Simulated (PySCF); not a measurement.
**C6H7NS (SMILES CSc1ccncc1): density, localisation and related maps**

The calculation's input:

```
{"job": {"xc": "wB97X-D", "basis": "pcSseg-1", "solvent": "chloroform", "kind": "nmr", "pop": true}, "charge": 0, "multiplicity": 1}
C      2.697911    -0.314564     0.201385
S      1.687618     1.163711     0.030363
C      0.056857     0.527807    -0.059835
C     -0.283702    -0.828653    -0.020312
C     -1.631100    -1.179888    -0.105995
N     -2.627065    -0.308952    -0.223272
C     -2.295630     0.981699    -0.259903
C     -0.990845     1.453219    -0.183641
H      2.605572    -0.974899    -0.673044
H      3.734795     0.042039     0.264831
H      2.457957    -0.866536     1.121490
H      0.469968    -1.610684     0.074383
H     -1.909678    -2.240253    -0.076641
H     -3.121899     1.695734    -0.356840
H     -0.787711     2.526128    -0.219297
```

Run with:

```sh
OMP_NUM_THREADS=1 python ens_run.py task.json out
```

Geometry: PBE0-D3(BJ)/def2-SVP.

All numbers below come from wB97X-D/pcSseg-1, SCF density, in a chloroform solvent model, non-relativistic in PySCF.

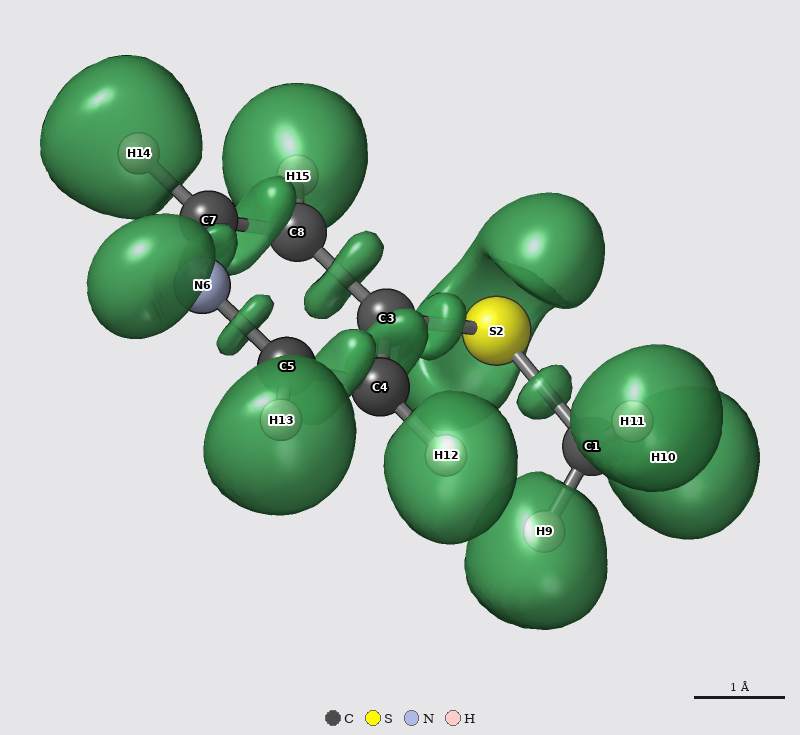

Figure 1. Isosurface of the ELF at 0.85 (green), seen at an oblique angle. Only the valence region is drawn (cores and ρ < 0.01 e/Å³ removed).

Q: Where are the electrons localised?

A: The surface consists of four regions between bonded C–C atoms (shared pairs), two regions between bonded C–N atoms (shared pairs), two regions between bonded C–S atoms (shared pairs), seven regions around hydrogen nuclei, one lobe on N, pointing away from the bonds (lone pairs) and one lobe on S, pointing away from the bonds (lone pairs, which may merge into one lobe). Along the contacts the grid gives the following. C–N (1.33 Å): the ELF peaks at about 0.90 between the atoms; localised, covalent bonding. C–C (1.39 Å): the ELF peaks at about 0.95 between the atoms: a covalent bond.

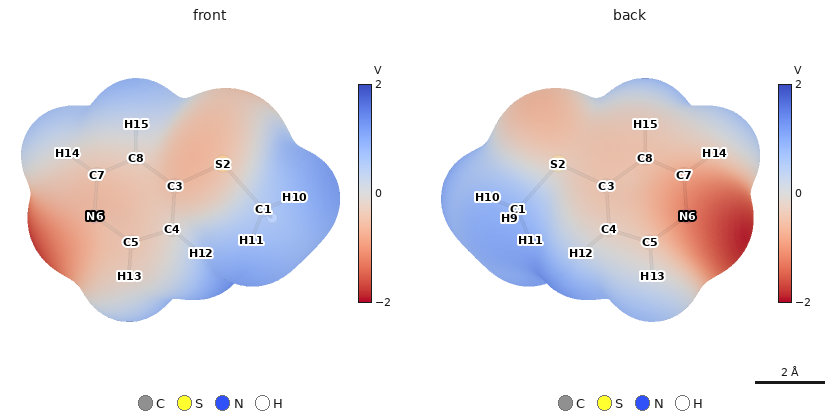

Figure 2. The electrostatic potential painted on the density surface at 0.001 e/bohr³, seen from the front and from behind; red is negative and blue positive.

Q: Where is the surface potential most negative and most positive?

A: The most negative region (about −1.9 V) lies over N6, the most positive (about +1.2 V) over H12. N6 is a likely acceptor of a hydrogen bond.

Q: How polar is the molecule by this calculation?

A: Its dipole moment is 3.62 D.

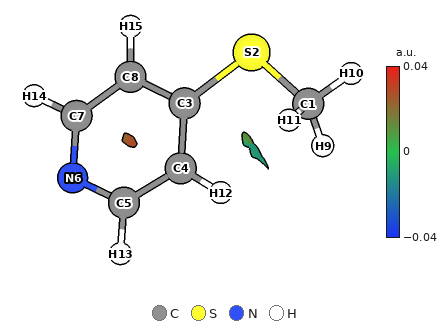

Figure 3. Non-covalent interaction (NCI) plot: the surface where the reduced density gradient is 0.4, for densities under 0.05 a.u., coloured by sign(λ₂)ρ; seen at a tilt.

Q: Which non-covalent interactions does the plot reveal?

A:
- Between H12 and C4 on one side and C1 and H11 on the other: a weak contact, attractive (blue-green) on one side and crowded (olive to red) on the other
- Inside the ring or cage of C3, C4, C5, N6, C7 and C8: steric crowding (red)

Cost: the wB97X-D/pcSseg-1 NMR shielding run behind this (15 atoms in its input) needed 40 s of wall time on one thread of Arm Neoverse V1, with a peak memory of 1.1 GiB. The host was shared with other jobs, which can slow a run.
